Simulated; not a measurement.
# 1T-SbTeI, 2 layers: how its atoms lie

1T-SbTeI, 2 layers; a = 4.243 Å in the plane. This is the relaxed structure, by PBE with D3(BJ) dispersion.

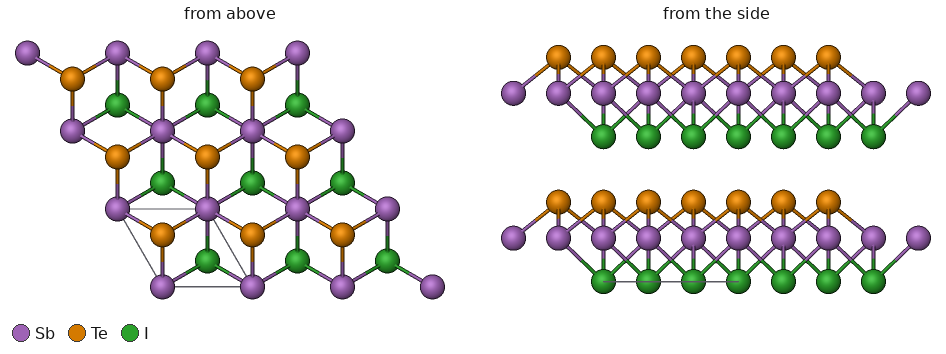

Two layers lie on one another. The gap between them, from the highest nuclei of one to the lowest of the next, measures 3.09 Å, and no bonds cross it. The closest atoms on its two sides are 3.94 Å apart. Each Sb has three Te and three I neighbours, 2.98–3.19 Å away, at the corners of a distorted octahedron. Around each Te lie three Sb, 2.98 Å away. Each I has three Sb neighbours, 3.19 Å away. Seen from above, the upper and lower neighbours of Sb show at different places, turned by about 60°, which tells the octahedron from a prism.

Measured cost: 2.8 min on 4 threads of Arm Neoverse V2, shared host (cell relaxation, PBE-D3(BJ), SbTeI, 6 atoms, k-mesh 12×12×1, cutoff 420 eV).
